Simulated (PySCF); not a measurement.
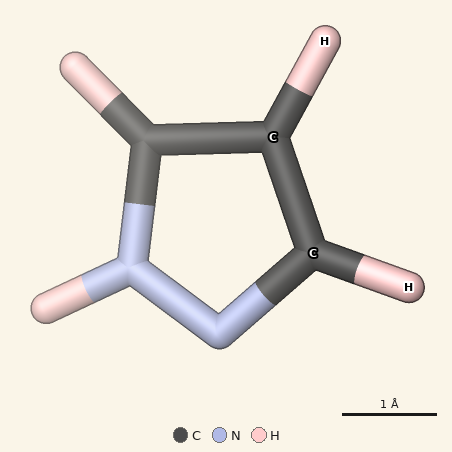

C3H4N2, before the relaxation. Style: stick. Shown at a tilt.

The start comes from MMFF94s. Its atoms were then displaced at random by about 0.03 Å.

The calculation used PBE0-D3(BJ)/def2-SVP geometry optimisation, gas phase (PySCF).

```xyz
9

C     0.2171    0.9241    0.1198
C     1.1967    0.0810   -0.0963
N     0.7275   -1.1725   -0.2317
N    -0.4461   -1.0563   -0.0929
C    -0.9827    0.1987    0.0758
H     0.1992    2.0870    0.2244
H     2.3036    0.2933   -0.1529
H    -1.0547   -1.8942   -0.1530
H    -2.0280    0.4694    0.2811
```

Question: Predict the outcome.

Answer: C1 moves most after the best rigid fit: 0.082 Å. By element the largest moves are C 0.082 Å, N 0.080 Å, H 0.056 Å. Near-neighbour distances that change, for instance: N3–N4 1.188 → 1.328 Å, C1–C2 1.310 → 1.413 Å, C1–H6 1.168 → 1.087 Å, C2–H7 1.128 → 1.090 Å. Among the angles between lasting bonds that change: C1–C5–N4 98.2° → 106.0°, C5–C1–H6 120.3° → 127.4°, C5–N4–H8 121.0° → 127.2°. After 9 geometry steps the energy has fallen by 107.1 kJ/mol.

The structure at the end:

```xyz
9

C     0.1722    0.9917    0.1108
C     1.2322    0.0820   -0.1016
N     0.7926   -1.1627   -0.2224
N    -0.5256   -1.0671   -0.0894
C    -0.9586    0.1986    0.1124
H     0.2229    2.0688    0.2455
H     2.2996    0.2891   -0.1718
H    -1.0897   -1.9046   -0.1489
H    -2.0129    0.4348    0.2398
```

The end point in the same view:

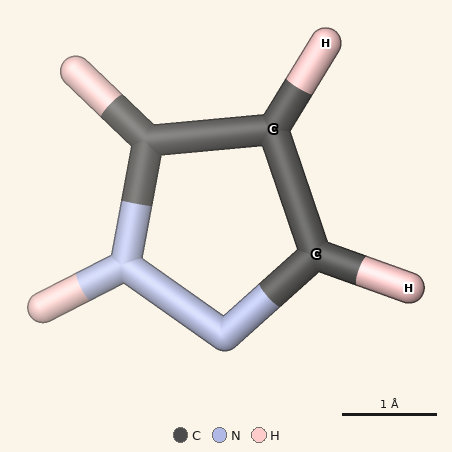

The PBE0-D3(BJ)/def2-SVP geometry optimisation behind this (9 atoms in its input) took 18 s of wall time on one thread of AMD EPYC 7R13, with a peak memory of 0.38 GiB. The host was shared with other jobs.
